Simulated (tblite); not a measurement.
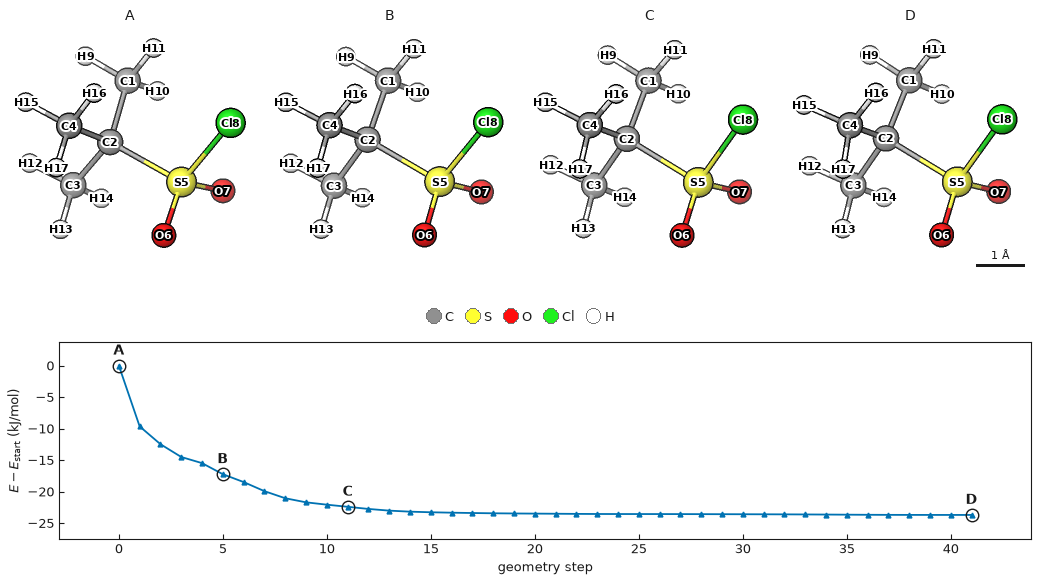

Frames of a relaxation of C₄H₉ClO₂S, marked on the history of the run. Style: ball-and-stick. Shown at a tilt.

Theory: GFN2-xTB geometry optimisation, gas phase (tblite). 

Describe the path.

Answer. Over 41 geometry steps the energy falls by 23.7 kJ/mol. The largest move after the best rigid fit is that of Cl8, 0.21 Å. Largest moves by element: Cl 0.21 Å, H 0.15 Å, C 0.12 Å, S 0.10 Å, O 0.09 Å. Near-neighbour distances that change, for instance: C1–C2 1.545 → 1.510 Å, S5–O6 1.459 → 1.428 Å, C2–S5 1.814 → 1.840 Å, C2–C4 1.536 → 1.510 Å. Among the angles between lasting bonds that change: C3–C2–S5 109.1° → 102.2°, C2–S5–Cl8 108.5° → 103.0°, C1–C2–C4 109.3° → 114.7°. The run took 0.35 s on 1 thread of Arm Neoverse V1 (shared host). From step 0 to 5: C2 moves most (0.08 Å), energy −17.2 kJ/mol. From step 5 to 11: Cl8 moves most (0.13 Å), energy −5.17 kJ/mol. From step 11 to 41: H atoms move most (0.09 Å), energy −1.29 kJ/mol.
